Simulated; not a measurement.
## CH₄S₂Zn: geometry relaxation

CH₄S₂Zn, SMILES C[S][Zn][SH], computed with RKS PBE-D4/def2-SVP.

Figures and captions count atoms from 1; the log counts them from 0 in places.

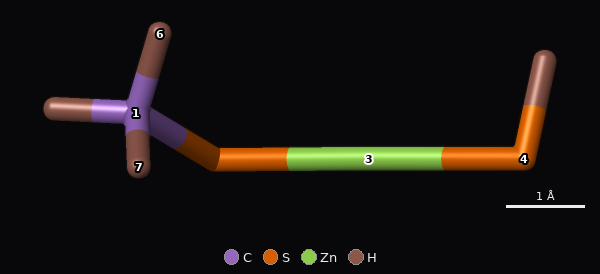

Fig. 1: The starting structure (stick view, seen at a tilt; atoms are numbered from 1 in the order of the input). Sticks mark near contacts. Bond lengths as drawn: C–H 1.11 Å, C–S 1.85 Å, H–S 1.36 Å and S–Zn 2.18 Å.

### Input file
```yaml
crystal:
  periodic: [false, false, false]
  atoms:
    - { symbol: C, position_ang: [-0.204974, 1.6813, -0.082116] }
    - { symbol: S, position_ang: [-0.218552, 0.615071, 1.424397] }
    - { symbol: Zn, position_ang: [0.377709, -1.289512, 0.55285] }
    - { symbol: S, position_ang: [0.990057, -3.202098, -0.305551] }
    - { symbol: H, position_ang: [-0.520141, 2.68915, 0.250905] }
    - { symbol: H, position_ang: [-0.921605, 1.334307, -0.851352] }
    - { symbol: H, position_ang: [0.805213, 1.766979, -0.527107] }
    - { symbol: H, position_ang: [-0.307708, -3.595198, -0.462016] }
basis:
  gaussian: { orbitals: def2-SVP }
hamiltonian:
  xc: pbe
  dispersion: d4
output:
  forces: true
relax:
  f_tol: 0.003
  max_steps: 120
```

Command:
```bash
dft run input.yaml --threads 1 --pin off --max-ram 2560MiB --backend cpu --events-out ev --progress --plain --runs-dir out
```

### What the program printed
```
The last accepted step is kept in [file] (removed where the run ends without a failure and the disk answers)
Engine: dft, aarch64-unknown-linux-gnu
Functional definition: PBE
  parameter kappa = 0.804
  parameter beta = 0.06672455060314922
  exchange = pbe_x(kappa = kappa, mu = beta*pi^2/3)
  correlation = pbe_c(beta = beta)
1158 factors; their error is unknown
mean field evaluation 1: about -71152.7546 eV, gradient 6.6e1 eV
mean field evaluation 2: about -71130.8714 eV, gradient 1.1e2 eV
mean field evaluation 4: about -71161.3996 eV, gradient 6.7e0 eV
mean field evaluation 8: about -71161.5304 eV, gradient 3.0e-1 eV
mean field evaluation 16: about -71161.4623 eV, gradient 4.9e-4 eV
mean field -71161.46229507 eV, -2615.1355043723 hartree, gradient 6.1e-5 eV, S^2 0.000000; 0 other end points of the search recorded, 0 dependent functions left out
the calculation of the forces begins
reference -71161.46233763 eV, -2615.1355059362 hartree; 36, 36 occupied and 65, 65 virtual orbitals, 1158 factors
relax step   1: F+E_penalty+E_count = -71161.63425178 eV  Δ(F+E_penalty+E_count) = +0.000e0 eV  max|allowed force component| = 1.100e-2 eV/Å  Δτ_max = 0.0000 Å  (28 SCF iters, accepted)
these checks for a lower state are left out or cut short: starts, cluster_reference, orbital_swaps, neighbouring_geometries, increment
1158 factors; their error is unknown
mean field -71161.46236990 eV, -2615.1355071222 hartree, gradient 2.5e-5 eV, S^2 0.000000; 0 other end points of the search recorded, 0 dependent functions left out
the calculation of the forces begins
reference -71161.46241246 eV, -2615.1355086864 hartree; 36, 36 occupied and 65, 65 virtual orbitals, 1158 factors
relax step   2: F+E_penalty+E_count = -71161.63429442 eV  Δ(F+E_penalty+E_count) = -4.264e-5 eV  max|allowed force component| = 5.084e-3 eV/Å  Δτ_max = 0.0042 Å  (21 SCF iters, accepted)
these checks for a lower state are left out or cut short: starts, cluster_reference, orbital_swaps, neighbouring_geometries, increment
1158 factors; their error is unknown
mean field evaluation 32: about -71161.4624 eV, gradient 8.1e-6 eV
mean field -71161.46239782 eV, -2615.1355081482 hartree, gradient 8.1e-6 eV, S^2 0.000000; 0 other end points of the search recorded, 0 dependent functions left out
the calculation of the forces begins
reference -71161.46244038 eV, -2615.1355097121 hartree; 36, 36 occupied and 65, 65 virtual orbitals, 1158 factors
relax step   3: F+E_penalty+E_count = -71161.63434001 eV  Δ(F+E_penalty+E_count) = -4.558e-5 eV  max|allowed force component| = 3.777e-3 eV/Å  Δτ_max = 0.0117 Å  (29 SCF iters, accepted)
these checks for a lower state are left out or cut short: starts, cluster_reference, orbital_swaps, neighbouring_geometries, increment
1158 factors; their error is unknown
mean field -71161.46241157 eV, -2615.1355086535 hartree, gradient 8.2e-6 eV, S^2 0.000000; 0 other end points of the search recorded, 0 dependent functions left out
the calculation of the forces begins
reference -71161.46245412 eV, -2615.1355102174 hartree; 36, 36 occupied and 65, 65 virtual orbitals, 1158 factors
relax step   4: F+E_penalty+E_count = -71161.63438073 eV  Δ(F+E_penalty+E_count) = -4.072e-5 eV  max|allowed force component| = 1.475e-2 eV/Å  Δτ_max = 0.0259 Å  (29 SCF iters, accepted)
these checks for a lower state are left out or cut short: starts, cluster_reference, orbital_swaps, neighbouring_geometries, increment
1158 factors; their error is unknown
mean field -71161.46240144 eV, -2615.1355082813 hartree, gradient 9.8e-6 eV, S^2 0.000000; 0 other end points of the search recorded, 0 dependent functions left out
the calculation of the forces begins
reference -71161.46244398 eV, -2615.1355098447 hartree; 36, 36 occupied and 65, 65 virtual orbitals, 1158 factors
relax step   5: F+E_penalty+E_count = -71161.63438364 eV  Δ(F+E_penalty+E_count) = -2.913e-6 eV  max|allowed force component| = 1.090e-2 eV/Å  Δτ_max = 0.0042 Å  (22 SCF iters, accepted)
these checks for a lower state are left out or cut short: starts, cluster_reference, orbital_swaps, neighbouring_geometries, increment
1158 factors; their error is unknown
mean field -71161.46241581 eV, -2615.1355088094 hartree, gradient 2.4e-5 eV, S^2 0.000000; 0 other end points of the search recorded, 0 dependent functions left out
the calculation of the forces begins
reference -71161.46245836 eV, -2615.1355103731 hartree; 36, 36 occupied and 65, 65 virtual orbitals, 1158 factors
relax step   6: F+E_penalty+E_count = -71161.63439158 eV  Δ(F+E_penalty+E_count) = -7.940e-6 eV  max|allowed force component| = 1.235e-3 eV/Å  Δτ_max = 0.0024 Å  (21 SCF iters, accepted)
1158 factors; their error is unknown
mean field evaluation 64: about -71161.4624 eV, gradient 9.9e-2 eV
```

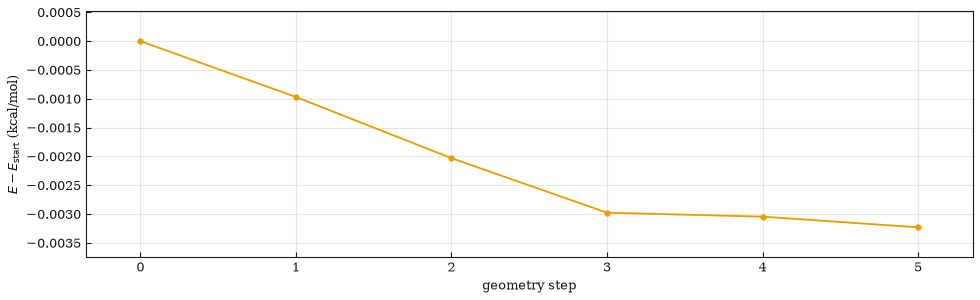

Fig. 2: Progress of the relaxation, step by step (the first geometry is step 0 here and step 1 in the log).

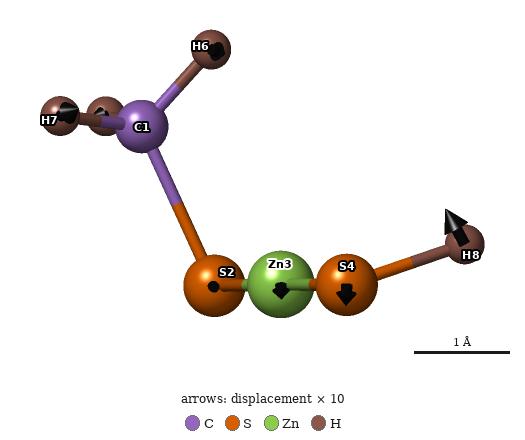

Fig. 3: The starting structure with the displacements as black arrows, magnified 10 times (ball-and-stick view, seen at a tilt). The two geometries are laid on each other by the best rigid fit. Over 5 geometry steps the energy falls by next to nothing (0.0 kcal/mol). The largest force component goes from 0.011 to 0.0012 eV/Å. H8 moves most after the best rigid fit: 0.043 Å. By element the largest moves are H 0.043 Å, S 0.023 Å, Zn 0.017 Å, C 0.005 Å. (Atoms are counted from 1 in the order of the input.)

```
mean field -71161.46241581 eV, -2615.1355088094 hartree, gradient 2.3e-5 eV, S^2 0.000000; 1 other end points of the search recorded, 0 dependent functions left out
the calculation of the forces begins
reference -71161.46245836 eV, -2615.1355103731 hartree; 36, 36 occupied and 65, 65 virtual orbitals, 1158 factors
Total energy: -71161.63443413 eV, -2615.1418303660 hartree
Atom 0 at    -0.207537     1.676669    -0.083175 Å, force     0.000246    -0.000376     0.000140 eV/Å
Atom 1 at    -0.218086     0.620566     1.430447 Å, force     0.000358    -0.000435    -0.000088 eV/Å
Atom 2 at     0.378473    -1.289812     0.570242 Å, force    -0.000396     0.000181     0.000719 eV/Å
Atom 3 at     0.993992    -3.203651    -0.282564 Å, force     0.001235     0.000044    -0.000150 eV/Å
Atom 4 at    -0.503386     2.691923     0.245361 Å, force    -0.000122     0.000950    -0.000012 eV/Å
Atom 5 at    -0.939196     1.333791    -0.839937 Å, force    -0.000523    -0.000006    -0.000495 eV/Å
Atom 6 at     0.797881     1.743181    -0.541644 Å, force     0.000198     0.000134     0.000087 eV/Å
Atom 7 at    -0.302143    -3.572668    -0.498718 Å, force    -0.000995    -0.000491    -0.000201 eV/Å
Dipole moment:    -0.177502     0.157032    -0.227890 e Å
```

### Trajectory as extended XYZ (Å, eV, eV/Å), 6 frames, from step=1 to step=6
```
8
Properties=species:S:1:pos:R:3:forces:R:3 step=1 energy=-71161.63425
C    -0.2050    1.6813   -0.0821    0.0004   0.0060   0.0014
S    -0.2186    0.6151    1.4244    0.0011   0.0038  -0.0048
Zn    0.3777   -1.2895    0.5528    0.0037  -0.0110   0.0020
S     0.9901   -3.2021   -0.3056   -0.0026   0.0012   0.0008
H    -0.5201    2.6892    0.2509   -0.0013   0.0059  -0.0039
H    -0.9216    1.3343   -0.8514   -0.0007  -0.0019   0.0034
H     0.8052    1.7670   -0.5271   -0.0024  -0.0049   0.0037
H    -0.3077   -3.5952   -0.4620    0.0019   0.0010  -0.0025
8
Properties=species:S:1:pos:R:3:forces:R:3 step=2 energy=-71161.63429
C    -0.2056    1.6818   -0.0820    0.0034  -0.0032  -0.0035
S    -0.2187    0.6156    1.4245   -0.0012   0.0051   0.0012
Zn    0.3781   -1.2905    0.5555    0.0005  -0.0029  -0.0007
S     0.9907   -3.2026   -0.3036   -0.0005  -0.0005   0.0014
H    -0.5179    2.6911    0.2495    0.0000  -0.0001   0.0018
H    -0.9240    1.3350   -0.8497   -0.0009   0.0000   0.0015
H     0.8043    1.7637   -0.5282   -0.0022   0.0000   0.0002
H    -0.3068   -3.5941   -0.4660    0.0009   0.0017  -0.0019
8
Properties=species:S:1:pos:R:3:forces:R:3 step=3 energy=-71161.63434
C    -0.2062    1.6802   -0.0823    0.0021  -0.0038  -0.0030
S    -0.2187    0.6172    1.4265   -0.0009   0.0018   0.0017
Zn    0.3786   -1.2903    0.5601   -0.0008   0.0017   0.0005
S     0.9918   -3.2025   -0.2982   -0.0019  -0.0012   0.0009
H    -0.5139    2.6916    0.2477    0.0011  -0.0025   0.0022
H    -0.9282    1.3340   -0.8468   -0.0005   0.0008   0.0005
H     0.8026    1.7571   -0.5317   -0.0014   0.0021  -0.0014
H    -0.3059   -3.5873   -0.4754    0.0023   0.0011  -0.0014
8
Properties=species:S:1:pos:R:3:forces:R:3 step=4 energy=-71161.63438
C    -0.2074    1.6768   -0.0831   -0.0009   0.0000  -0.0005
S    -0.2180    0.6209    1.4308    0.0010  -0.0001  -0.0006
Zn    0.3792   -1.2896    0.5710   -0.0040   0.0016  -0.0012
S     0.9935   -3.2027   -0.2845   -0.0121  -0.0067  -0.0026
H    -0.5046    2.6920    0.2448    0.0012  -0.0030   0.0001
H    -0.9381    1.3330   -0.8405    0.0015   0.0006   0.0011
H     0.7984    1.7441   -0.5407   -0.0015   0.0005   0.0002
H    -0.3030   -3.5746   -0.4977    0.0147   0.0071   0.0036
8
Properties=species:S:1:pos:R:3:forces:R:3 step=5 energy=-71161.63438
C    -0.2075    1.6763   -0.0832    0.0001  -0.0007  -0.0004
S    -0.2177    0.6204    1.4307   -0.0007   0.0002  -0.0002
Zn    0.3785   -1.2904    0.5709    0.0026   0.0032   0.0001
S     0.9944   -3.2034   -0.2834   -0.0109  -0.0005  -0.0001
H    -0.5041    2.6916    0.2448    0.0005  -0.0018   0.0003
H    -0.9387    1.3327   -0.8402    0.0007   0.0006   0.0005
H     0.7981    1.7432   -0.5413   -0.0009   0.0003   0.0000
H    -0.3029   -3.5704   -0.4983    0.0085  -0.0013  -0.0002
8
Properties=species:S:1:pos:R:3:forces:R:3 step=6 energy=-71161.63439
C    -0.2075    1.6767   -0.0832    0.0002  -0.0004   0.0001
S    -0.2181    0.6206    1.4304    0.0004  -0.0004  -0.0001
Zn    0.3785   -1.2898    0.5702   -0.0004   0.0002   0.0007
S     0.9940   -3.2037   -0.2826    0.0012   0.0000  -0.0001
H    -0.5034    2.6919    0.2454   -0.0001   0.0009   0.0000
H    -0.9392    1.3338   -0.8399   -0.0005   0.0000  -0.0005
H     0.7979    1.7432   -0.5416    0.0002   0.0001   0.0001
H    -0.3021   -3.5727   -0.4987   -0.0010  -0.0005  -0.0002
```

### Key numbers

| quantity | value |
| --- | --- |
| outcome | converged |
| total energy | −71161.6344 eV |
| mean-field energy | −71161.4625 eV |
| largest force (length of the vector) at the end | 0.001 eV/Å |
| hardware | 1 thread of Arm Neoverse V2, 24 GiB of memory available, shared host |
| wall time | 20 s |
| peak memory | 0.14 GiB |
